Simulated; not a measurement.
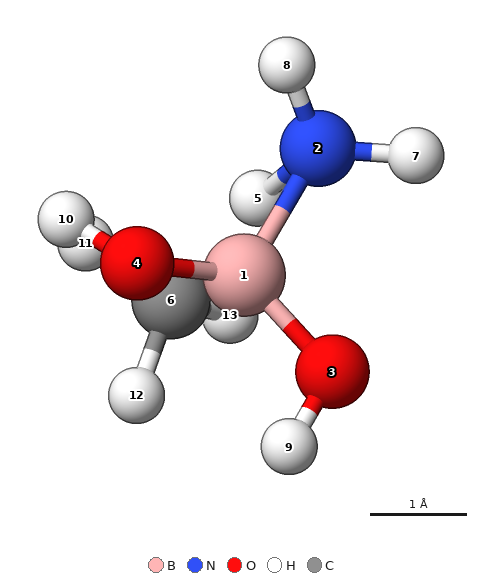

Fig. 1: The input geometry (ball-and-stick view, seen at a tilt; atoms are numbered from 1 in the order of the input). Bond lengths as drawn: B–N 1.60 Å, B–O 1.40 to 1.41 Å, C–H 1.11 Å, H–N 1.03 to 1.26 Å and H–O 0.97 Å.

**CH8BNO2: molecular dynamics (part 1 of 5)**

The run: molecular dynamics of CH8BNO2. Method and program: RKS BLYP-D4/def2-SVP.

It belongs to a series of runs on one base structure; here: dynamics from the highest image of the converged band. Figures and captions count atoms from 1; the log counts them from 0 in places.

### The input
```yaml
crystal:
  periodic: [false, false, false]
  atoms:
    - { symbol: B, position_ang: [0.049885, -0.680749, -0.023821] }
    - { symbol: "N", position_ang: [1.500276, -0.064245, -0.276555] }
    - { symbol: O, position_ang: [-0.369605, -1.358522, -1.171143] }
    - { symbol: O, position_ang: [-0.223753, -1.251579, 1.233475] }
    - { symbol: H, position_ang: [0.602207, 0.819428, -0.197693] }
    - { symbol: C, position_ang: [-0.819414, 1.154923, 0.028273] }
    - { symbol: H, position_ang: [1.911177, -0.303884, -1.187507] }
    - { symbol: H, position_ang: [2.181337, -0.18096, 0.48297] }
    - { symbol: H, position_ang: [-1.207777, -1.824648, -0.998015] }
    - { symbol: H, position_ang: [-0.228664, -0.599407, 1.95485] }
    - { symbol: H, position_ang: [-0.756403, 1.747848, 0.968616] }
    - { symbol: H, position_ang: [-1.817522, 0.674072, 0.013971] }
    - { symbol: H, position_ang: [-0.821742, 1.867626, -0.827521] }
basis:
  gaussian: { orbitals: def2-SVP }
hamiltonian:
  xc: blyp
  dispersion: d4
md:
  timestep: 0.5
  n_steps: 200
  ensemble: nve
  temperature: 100.0
  initial_velocities: maxwell_boltzmann
  seed: 3164
```

Launched with:
```bash
dft run input.yaml --threads 2 --pin off --max-ram 3072MiB --backend cpu --events-out ev --progress --plain --runs-dir out
```

### Log
```
Engine: dft, aarch64-unknown-linux-gnu
Functional definition: BLYP
  parameter beta = 0.0042
  parameter a = 0.04918
  parameter b = 0.132
  parameter c = 0.2533
  parameter d = 0.349
  exchange = b88_x(beta = beta)
  correlation = lyp_c(a = a, b = b, c = c, d = d)
1234 factors; their error is unknown
mean field evaluation 1: about -7402.2944 eV, gradient 9.8e1 eV
mean field evaluation 2: about -7361.9933 eV, gradient 1.6e2 eV
mean field evaluation 4: about -7420.7445 eV, gradient 1.3e1 eV
mean field evaluation 8: about -7421.1118 eV, gradient 2.5e-1 eV
mean field evaluation 16: about -7421.0652 eV, gradient 2.3e-4 eV
mean field -7421.06523905 eV, -272.7191173566 hartree, gradient 1.1e-5 eV, S^2 0.000000; 0 other end points of the search recorded, 0 dependent functions left out
the calculation of the forces begins
reference -7421.06555740 eV, -272.7191290557 hartree; 21, 21 occupied and 89, 89 virtual orbitals, 1234 factors
md step     0: t =     0.00 fs  T =   100.0 K  F+E_penalty+E_count = -7421.55331959 eV  E_kin = 0.142186 eV  conserved = -7421.41113359 eV  (28 SCF iters)
these checks for a lower state are left out or cut short: starts, cluster_reference, orbital_swaps, neighbouring_geometries, increment
1234 factors; their error is unknown
mean field -7421.06354991 eV, -272.7190552818 hartree, gradient 2.6e-5 eV, S^2 0.000000; 0 other end points of the search recorded, 0 dependent functions left out
the calculation of the forces begins
reference -7421.06386827 eV, -272.7190669813 hartree; 21, 21 occupied and 89, 89 virtual orbitals, 1234 factors
md step     1: t =     0.50 fs  T =    98.4 K  F+E_penalty+E_count = -7421.55103431 eV  E_kin = 0.139947 eV  conserved = -7421.41108703 eV  (32 SCF iters, 3 dispersion substeps)
[... from here on the SCF iterations and repeated set-up lines of each step are left out, up to the last step ...]
md step     2: t =     1.00 fs  T =    94.2 K  F+E_penalty+E_count = -7421.54488270 eV  E_kin = 0.133923 eV  conserved = -7421.41095988 eV  (31 SCF iters, 3 dispersion substeps)
md step     3: t =     1.50 fs  T =    88.6 K  F+E_penalty+E_count = -7421.53683577 eV  E_kin = 0.126039 eV  conserved = -7421.41079691 eV  (32 SCF iters, 3 dispersion substeps)
md step     4: t =     2.00 fs  T =    83.5 K  F+E_penalty+E_count = -7421.52941787 eV  E_kin = 0.118760 eV  conserved = -7421.41065796 eV  (33 SCF iters, 3 dispersion substeps)
md step     5: t =     2.50 fs  T =    80.3 K  F+E_penalty+E_count = -7421.52478081 eV  E_kin = 0.114188 eV  conserved = -7421.41059245 eV  (33 SCF iters, 3 dispersion substeps)
md step     6: t =     3.00 fs  T =    79.7 K  F+E_penalty+E_count = -7421.52394314 eV  E_kin = 0.113326 eV  conserved = -7421.41061673 eV  (33 SCF iters, 3 dispersion substeps)
md step     7: t =     3.50 fs  T =    81.5 K  F+E_penalty+E_count = -7421.52654065 eV  E_kin = 0.115834 eV  conserved = -7421.41070663 eV  (33 SCF iters, 3 dispersion substeps)
md step     8: t =     4.00 fs  T =    84.7 K  F+E_penalty+E_count = -7421.53119848 eV  E_kin = 0.120389 eV  conserved = -7421.41080989 eV  (33 SCF iters, 3 dispersion substeps)
md step     9: t =     4.50 fs  T =    88.2 K  F+E_penalty+E_count = -7421.53633551 eV  E_kin = 0.125464 eV  conserved = -7421.41087136 eV  (33 SCF iters, 3 dispersion substeps)
md step    10: t =     5.00 fs  T =    91.5 K  F+E_penalty+E_count = -7421.54101908 eV  E_kin = 0.130162 eV  conserved = -7421.41085714 eV  (33 SCF iters, 3 dispersion substeps)
md step    11: t =     5.50 fs  T =    94.8 K  F+E_penalty+E_count = -7421.54549790 eV  E_kin = 0.134731 eV  conserved = -7421.41076736 eV  (33 SCF iters, 3 dispersion substeps)
md step    12: t =     6.00 fs  T =    98.9 K  F+E_penalty+E_count = -7421.55121375 eV  E_kin = 0.140580 eV  conserved = -7421.41063384 eV  (32 SCF iters, 3 dispersion substeps)
md step    13: t =     6.50 fs  T =   105.4 K  F+E_penalty+E_count = -7421.56032443 eV  E_kin = 0.149818 eV  conserved = -7421.41050620 eV  (31 SCF iters, 3 dispersion substeps)
md step    14: t =     7.00 fs  T =   115.7 K  F+E_penalty+E_count = -7421.57495099 eV  E_kin = 0.164517 eV  conserved = -7421.41043400 eV  (31 SCF iters, 3 dispersion substeps)
md step    15: t =     7.50 fs  T =   130.8 K  F+E_penalty+E_count = -7421.59642955 eV  E_kin = 0.185977 eV  conserved = -7421.41045272 eV  (31 SCF iters, 3 dispersion substeps)
md step    16: t =     8.00 fs  T =   150.7 K  F+E_penalty+E_count = -7421.62478960 eV  E_kin = 0.214212 eV  conserved = -7421.41057767 eV  (31 SCF iters, 3 dispersion substeps)
md step    17: t =     8.50 fs  T =   174.2 K  F+E_penalty+E_count = -7421.65855071 eV  E_kin = 0.247743 eV  conserved = -7421.41080731 eV  (30 SCF iters, 3 dispersion substeps)
md step    18: t =     9.00 fs  T =   199.5 K  F+E_penalty+E_count = -7421.69481297 eV  E_kin = 0.283692 eV  conserved = -7421.41112122 eV  (31 SCF iters, 3 dispersion substeps)
md step    19: t =     9.50 fs  T =   223.8 K  F+E_penalty+E_count = -7421.72964496 eV  E_kin = 0.318174 eV  conserved = -7421.41147129 eV  (31 SCF iters, 3 dispersion substeps)
md step    20: t =    10.00 fs  T =   244.1 K  F+E_penalty+E_count = -7421.75890003 eV  E_kin = 0.347139 eV  conserved = -7421.41176067 eV  (31 SCF iters, 3 dispersion substeps)
md step    21: t =    10.50 fs  T =   258.7 K  F+E_penalty+E_count = -7421.77971177 eV  E_kin = 0.367873 eV  conserved = -7421.41183838 eV  (31 SCF iters, 3 dispersion substeps)
md step    22: t =    11.00 fs  T =   268.0 K  F+E_penalty+E_count = -7421.79265641 eV  E_kin = 0.381099 eV  conserved = -7421.41155708 eV  (31 SCF iters, 3 dispersion substeps)
md step    23: t =    11.50 fs  T =   276.2 K  F+E_penalty+E_count = -7421.80365113 eV  E_kin = 0.392735 eV  conserved = -7421.41091644 eV  (31 SCF iters, 3 dispersion substeps)
md step    24: t =    12.00 fs  T =   290.7 K  F+E_penalty+E_count = -7421.82354966 eV  E_kin = 0.413357 eV  conserved = -7421.41019258 eV  (31 SCF iters, 3 dispersion substeps)
md step    25: t =    12.50 fs  T =   319.3 K  F+E_penalty+E_count = -7421.86379532 eV  E_kin = 0.453946 eV  conserved = -7421.40984945 eV  (31 SCF iters, 3 dispersion substeps)
md step    26: t =    13.00 fs  T =   365.3 K  F+E_penalty+E_count = -7421.92964954 eV  E_kin = 0.519466 eV  conserved = -7421.41018374 eV  (31 SCF iters, 3 dispersion substeps)
md step    27: t =    13.50 fs  T =   425.5 K  F+E_penalty+E_count = -7422.01602959 eV  E_kin = 0.604991 eV  conserved = -7421.41103826 eV  (31 SCF iters, 3 dispersion substeps)
md step    28: t =    14.00 fs  T =   490.9 K  F+E_penalty+E_count = -7422.10985516 eV  E_kin = 0.697920 eV  conserved = -7421.41193506 eV  (31 SCF iters, 3 dispersion substeps)
md step    29: t =    14.50 fs  T =   551.8 K  F+E_penalty+E_count = -7422.19706296 eV  E_kin = 0.784597 eV  conserved = -7421.41246598 eV  (31 SCF iters, 3 dispersion substeps)
md step    30: t =    15.00 fs  T =   602.2 K  F+E_penalty+E_count = -7422.26881861 eV  E_kin = 0.856300 eV  conserved = -7421.41251825 eV  (30 SCF iters, 3 dispersion substeps)
md step    31: t =    15.50 fs  T =   640.9 K  F+E_penalty+E_count = -7422.32353501 eV  E_kin = 0.911321 eV  conserved = -7421.41221379 eV  (31 SCF iters, 3 dispersion substeps)
md step    32: t =    16.00 fs  T =   670.7 K  F+E_penalty+E_count = -7422.36531476 eV  E_kin = 0.953571 eV  conserved = -7421.41174415 eV  (30 SCF iters, 3 dispersion substeps)
md step    33: t =    16.50 fs  T =   696.2 K  F+E_penalty+E_count = -7422.40114115 eV  E_kin = 0.989880 eV  conserved = -7421.41126089 eV  (31 SCF iters, 3 dispersion substeps)
md step    34: t =    17.00 fs  T =   722.7 K  F+E_penalty+E_count = -7422.43850085 eV  E_kin = 1.027649 eV  conserved = -7421.41085197 eV  (31 SCF iters, 3 dispersion substeps)
md step    35: t =    17.50 fs  T =   754.9 K  F+E_penalty+E_count = -7422.48391179 eV  E_kin = 1.073350 eV  conserved = -7421.41056167 eV  (31 SCF iters, 3 dispersion substeps)
md step    36: t =    18.00 fs  T =   795.9 K  F+E_penalty+E_count = -7422.54210386 eV  E_kin = 1.131682 eV  conserved = -7421.41042191 eV  (31 SCF iters, 3 dispersion substeps)
md step    37: t =    18.50 fs  T =   847.4 K  F+E_penalty+E_count = -7422.61539928 eV  E_kin = 1.204928 eV  conserved = -7421.41047157 eV  (29 SCF iters, 3 dispersion substeps)
md step    38: t =    19.00 fs  T =   908.9 K  F+E_penalty+E_count = -7422.70302199 eV  E_kin = 1.292269 eV  conserved = -7421.41075252 eV  (31 SCF iters, 3 dispersion substeps)
md step    39: t =    19.50 fs  T =   977.0 K  F+E_penalty+E_count = -7422.80049703 eV  E_kin = 1.389220 eV  conserved = -7421.41127735 eV  (31 SCF iters, 3 dispersion substeps)
md step    40: t =    20.00 fs  T =  1046.3 K  F+E_penalty+E_count = -7422.89970457 eV  E_kin = 1.487727 eV  conserved = -7421.41197762 eV  (31 SCF iters, 3 dispersion substeps)
md step    41: t =    20.50 fs  T =  1109.5 K  F+E_penalty+E_count = -7422.99023844 eV  E_kin = 1.577583 eV  conserved = -7421.41265585 eV  (31 SCF iters, 3 dispersion substeps)
md step    42: t =    21.00 fs  T =  1160.1 K  F+E_penalty+E_count = -7423.06254665 eV  E_kin = 1.649550 eV  conserved = -7421.41299694 eV  (31 SCF iters, 3 dispersion substeps)
md step    43: t =    21.50 fs  T =  1195.5 K  F+E_penalty+E_count = -7423.11255875 eV  E_kin = 1.699847 eV  conserved = -7421.41271204 eV  (30 SCF iters, 3 dispersion substeps)
md step    44: t =    22.00 fs  T =  1219.4 K  F+E_penalty+E_count = -7423.14563483 eV  E_kin = 1.733823 eV  conserved = -7421.41181172 eV  (30 SCF iters, 3 dispersion substeps)
md step    45: t =    22.50 fs  T =  1241.4 K  F+E_penalty+E_count = -7423.17593880 eV  E_kin = 1.765154 eV  conserved = -7421.41078463 eV  (29 SCF iters, 3 dispersion substeps)
md step    46: t =    23.00 fs  T =  1272.0 K  F+E_penalty+E_count = -7423.21900590 eV  E_kin = 1.808670 eV  conserved = -7421.41033616 eV  (30 SCF iters, 3 dispersion substeps)
md step    47: t =    23.50 fs  T =  1315.7 K  F+E_penalty+E_count = -7423.28151421 eV  E_kin = 1.870739 eV  conserved = -7421.41077561 eV  (30 SCF iters, 3 dispersion substeps)
md step    48: t =    24.00 fs  T =  1368.0 K  F+E_penalty+E_count = -7423.35684097 eV  E_kin = 1.945109 eV  conserved = -7421.41173225 eV  (30 SCF iters, 3 dispersion substeps)
md step    49: t =    24.50 fs  T =  1419.1 K  F+E_penalty+E_count = -7423.43030399 eV  E_kin = 2.017745 eV  conserved = -7421.41255946 eV  (30 SCF iters, 3 dispersion substeps)
md step    50: t =    25.00 fs  T =  1459.9 K  F+E_penalty+E_count = -7423.48859705 eV  E_kin = 2.075707 eV  conserved = -7421.41288994 eV  (30 SCF iters, 3 dispersion substeps)
md step    51: t =    25.50 fs  T =  1485.9 K  F+E_penalty+E_count = -7423.52557013 eV  E_kin = 2.112805 eV  conserved = -7421.41276465 eV  (30 SCF iters, 3 dispersion substeps)
md step    52: t =    26.00 fs  T =  1497.8 K  F+E_penalty+E_count = -7423.54212207 eV  E_kin = 2.129711 eV  conserved = -7421.41241120 eV  (30 SCF iters, 3 dispersion substeps)
md step    53: t =    26.50 fs  T =  1498.8 K  F+E_penalty+E_count = -7423.54306795 eV  E_kin = 2.131046 eV  conserved = -7421.41202147 eV  (30 SCF iters, 3 dispersion substeps)
md step    54: t =    27.00 fs  T =  1492.8 K  F+E_penalty+E_count = -7423.53423652 eV  E_kin = 2.122557 eV  conserved = -7421.41167923 eV  (30 SCF iters, 3 dispersion substeps)
md step    55: t =    27.50 fs  T =  1483.7 K  F+E_penalty+E_count = -7423.52102838 eV  E_kin = 2.109632 eV  conserved = -7421.41139627 eV  (30 SCF iters, 3 dispersion substeps)
md step    56: t =    28.00 fs  T =  1474.7 K  F+E_penalty+E_count = -7423.50804785 eV  E_kin = 2.096878 eV  conserved = -7421.41117030 eV  (30 SCF iters, 3 dispersion substeps)
md step    57: t =    28.50 fs  T =  1468.5 K  F+E_penalty+E_count = -7423.49900418 eV  E_kin = 2.087986 eV  conserved = -7421.41101799 eV  (30 SCF iters, 3 dispersion substeps)
md step    58: t =    29.00 fs  T =  1466.7 K  F+E_penalty+E_count = -7423.49638954 eV  E_kin = 2.085413 eV  conserved = -7421.41097639 eV  (30 SCF iters, 3 dispersion substeps)
md step    59: t =    29.50 fs  T =  1469.8 K  F+E_penalty+E_count = -7423.50089884 eV  E_kin = 2.089814 eV  conserved = -7421.41108471 eV  (30 SCF iters, 3 dispersion substeps)
md step    60: t =    30.00 fs  T =  1476.6 K  F+E_penalty+E_count = -7423.51086084 eV  E_kin = 2.099501 eV  conserved = -7421.41135963 eV  (30 SCF iters, 3 dispersion substeps)
md step    61: t =    30.50 fs  T =  1484.2 K  F+E_penalty+E_count = -7423.52205885 eV  E_kin = 2.110288 eV  conserved = -7421.41177041 eV  (30 SCF iters, 3 dispersion substeps)
md step    62: t =    31.00 fs  T =  1488.3 K  F+E_penalty+E_count = -7423.52831963 eV  E_kin = 2.116103 eV  conserved = -7421.41221706 eV  (30 SCF iters, 3 dispersion substeps)
md step    63: t =    31.50 fs  T =  1484.4 K  F+E_penalty+E_count = -7423.52317310 eV  E_kin = 2.110649 eV  conserved = -7421.41252409 eV  (29 SCF iters, 3 dispersion substeps)
md step    64: t =    32.00 fs  T =  1470.0 K  F+E_penalty+E_count = -7423.50259594 eV  E_kin = 2.090114 eV  conserved = -7421.41248204 eV  (30 SCF iters, 3 dispersion substeps)
md step    65: t =    32.50 fs  T =  1446.1 K  F+E_penalty+E_count = -7423.46809096 eV  E_kin = 2.056119 eV  conserved = -7421.41197227 eV  (30 SCF iters, 3 dispersion substeps)
md step    66: t =    33.00 fs  T =  1418.6 K  F+E_penalty+E_count = -7423.42816621 eV  E_kin = 2.017025 eV  conserved = -7421.41114083 eV  (30 SCF iters, 3 dispersion substeps)
md step    67: t =    33.50 fs  T =  1396.3 K  F+E_penalty+E_count = -7423.39580347 eV  E_kin = 1.985369 eV  conserved = -7421.41043413 eV  (30 SCF iters, 3 dispersion substeps)
md step    68: t =    34.00 fs  T =  1386.5 K  F+E_penalty+E_count = -7423.38173606 eV  E_kin = 1.971426 eV  conserved = -7421.41031056 eV  (30 SCF iters, 3 dispersion substeps)
md step    69: t =    34.50 fs  T =  1390.4 K  F+E_penalty+E_count = -7423.38781322 eV  E_kin = 1.976988 eV  conserved = -7421.41082545 eV  (30 SCF iters, 3 dispersion substeps)
md step    70: t =    35.00 fs  T =  1402.9 K  F+E_penalty+E_count = -7423.40623835 eV  E_kin = 1.994673 eV  conserved = -7421.41156516 eV  (30 SCF iters, 3 dispersion substeps)
md step    71: t =    35.50 fs  T =  1416.1 K  F+E_penalty+E_count = -7423.42554304 eV  E_kin = 2.013509 eV  conserved = -7421.41203418 eV  (30 SCF iters, 3 dispersion substeps)
md step    72: t =    36.00 fs  T =  1424.8 K  F+E_penalty+E_count = -7423.43791068 eV  E_kin = 2.025867 eV  conserved = -7421.41204386 eV  (30 SCF iters, 3 dispersion substeps)
md step    73: t =    36.50 fs  T =  1428.1 K  F+E_penalty+E_count = -7423.44225435 eV  E_kin = 2.030510 eV  conserved = -7421.41174418 eV  (30 SCF iters, 3 dispersion substeps)
md step    74: t =    37.00 fs  T =  1428.4 K  F+E_penalty+E_count = -7423.44232937 eV  E_kin = 2.030930 eV  conserved = -7421.41139948 eV  (30 SCF iters, 3 dispersion substeps)
md step    75: t =    37.50 fs  T =  1428.9 K  F+E_penalty+E_count = -7423.44294013 eV  E_kin = 2.031757 eV  conserved = -7421.41118281 eV  (30 SCF iters, 3 dispersion substeps)
md step    76: t =    38.00 fs  T =  1432.0 K  F+E_penalty+E_count = -7423.44727776 eV  E_kin = 2.036159 eV  conserved = -7421.41111925 eV  (30 SCF iters, 3 dispersion substeps)
md step    77: t =    38.50 fs  T =  1438.4 K  F+E_penalty+E_count = -7423.45637489 eV  E_kin = 2.045233 eV  conserved = -7421.41114169 eV  (30 SCF iters, 3 dispersion substeps)
md step    78: t =    39.00 fs  T =  1448.0 K  F+E_penalty+E_count = -7423.46997661 eV  E_kin = 2.058805 eV  conserved = -7421.41117119 eV  (29 SCF iters, 3 dispersion substeps)
md step    79: t =    39.50 fs  T =  1460.4 K  F+E_penalty+E_count = -7423.48766814 eV  E_kin = 2.076500 eV  conserved = -7421.41116785 eV  (30 SCF iters, 3 dispersion substeps)
md step    80: t =    40.00 fs  T =  1475.8 K  F+E_penalty+E_count = -7423.50947635 eV  E_kin = 2.098334 eV  conserved = -7421.41114233 eV  (29 SCF iters, 3 dispersion substeps)
md step    81: t =    40.50 fs  T =  1494.2 K  F+E_penalty+E_count = -7423.53573545 eV  E_kin = 2.124597 eV  conserved = -7421.41113886 eV  (30 SCF iters, 3 dispersion substeps)
md step    82: t =    41.00 fs  T =  1515.8 K  F+E_penalty+E_count = -7423.56644064 eV  E_kin = 2.155233 eV  conserved = -7421.41120733 eV  (30 SCF iters, 3 dispersion substeps)
md step    83: t =    41.50 fs  T =  1539.6 K  F+E_penalty+E_count = -7423.60050909 eV  E_kin = 2.189133 eV  conserved = -7421.41137563 eV  (30 SCF iters, 3 dispersion substeps)
md step    84: t =    42.00 fs  T =  1564.0 K  F+E_penalty+E_count = -7423.63539675 eV  E_kin = 2.223775 eV  conserved = -7421.41162136 eV  (30 SCF iters, 3 dispersion substeps)
md step    85: t =    42.50 fs  T =  1586.4 K  F+E_penalty+E_count = -7423.66748766 eV  E_kin = 2.255630 eV  conserved = -7421.41185794 eV  (30 SCF iters, 3 dispersion substeps)
md step    86: t =    43.00 fs  T =  1604.6 K  F+E_penalty+E_count = -7423.69342800 eV  E_kin = 2.281470 eV  conserved = -7421.41195821 eV  (29 SCF iters, 3 dispersion substeps)
md step    87: t =    43.50 fs  T =  1617.7 K  F+E_penalty+E_count = -7423.71199976 eV  E_kin = 2.300171 eV  conserved = -7421.41182861 eV  (30 SCF iters, 3 dispersion substeps)
md step    88: t =    44.00 fs  T =  1627.3 K  F+E_penalty+E_count = -7423.72537792 eV  E_kin = 2.313862 eV  conserved = -7421.41151566 eV  (30 SCF iters, 3 dispersion substeps)
md step    89: t =    44.50 fs  T =  1636.6 K  F+E_penalty+E_count = -7423.73830760 eV  E_kin = 2.327076 eV  conserved = -7421.41123137 eV  (30 SCF iters, 3 dispersion substeps)
md step    90: t =    45.00 fs  T =  1648.4 K  F+E_penalty+E_count = -7423.75498359 eV  E_kin = 2.343778 eV  conserved = -7421.41120554 eV  (30 SCF iters, 3 dispersion substeps)
md step    91: t =    45.50 fs  T =  1662.8 K  F+E_penalty+E_count = -7423.77578815 eV  E_kin = 2.364319 eV  conserved = -7421.41146939 eV  (29 SCF iters, 3 dispersion substeps)
md step    92: t =    46.00 fs  T =  1677.4 K  F+E_penalty+E_count = -7423.79688511 eV  E_kin = 2.385076 eV  conserved = -7421.41180948 eV  (29 SCF iters, 3 dispersion substeps)
md step    93: t =    46.50 fs  T =  1688.8 K  F+E_penalty+E_count = -7423.81326548 eV  E_kin = 2.401300 eV  conserved = -7421.41196508 eV  (29 SCF iters, 3 dispersion substeps)
md step    94: t =    47.00 fs  T =  1695.4 K  F+E_penalty+E_count = -7423.82249103 eV  E_kin = 2.410636 eV  conserved = -7421.41185466 eV  (29 SCF iters, 3 dispersion substeps)
md step    95: t =    47.50 fs  T =  1698.0 K  F+E_penalty+E_count = -7423.82593931 eV  E_kin = 2.414330 eV  conserved = -7421.41160898 eV  (29 SCF iters, 3 dispersion substeps)
md step    96: t =    48.00 fs  T =  1698.9 K  F+E_penalty+E_count = -7423.82700549 eV  E_kin = 2.415581 eV  conserved = -7421.41142442 eV  (29 SCF iters, 3 dispersion substeps)
md step    97: t =    48.50 fs  T =  1699.8 K  F+E_penalty+E_count = -7423.82828212 eV  E_kin = 2.416875 eV  conserved = -7421.41140681 eV  (29 SCF iters, 3 dispersion substeps)
md step    98: t =    49.00 fs  T =  1700.9 K  F+E_penalty+E_count = -7423.82998017 eV  E_kin = 2.418456 eV  conserved = -7421.41152441 eV  (29 SCF iters, 3 dispersion substeps)
md step    99: t =    49.50 fs  T =  1701.1 K  F+E_penalty+E_count = -7423.83033396 eV  E_kin = 2.418666 eV  conserved = -7421.41166761 eV  (30 SCF iters, 3 dispersion substeps)
md step   100: t =    50.00 fs  T =  1698.8 K  F+E_penalty+E_count = -7423.82718442 eV  E_kin = 2.415447 eV  conserved = -7421.41173789 eV  (30 SCF iters, 3 dispersion substeps)
md step   101: t =    50.50 fs  T =  1693.4 K  F+E_penalty+E_count = -7423.81944423 eV  E_kin = 2.407741 eV  conserved = -7421.41170302 eV  (30 SCF iters, 3 dispersion substeps)
```

Cost: the BLYP-D4/def2-SVP dynamics run behind this (13 atoms in its input) needed 6.6 min (wall time) on 2 threads of Arm Neoverse V1, with a peak memory of 0.16 GiB. The host was shared with other jobs. The program was a development build.
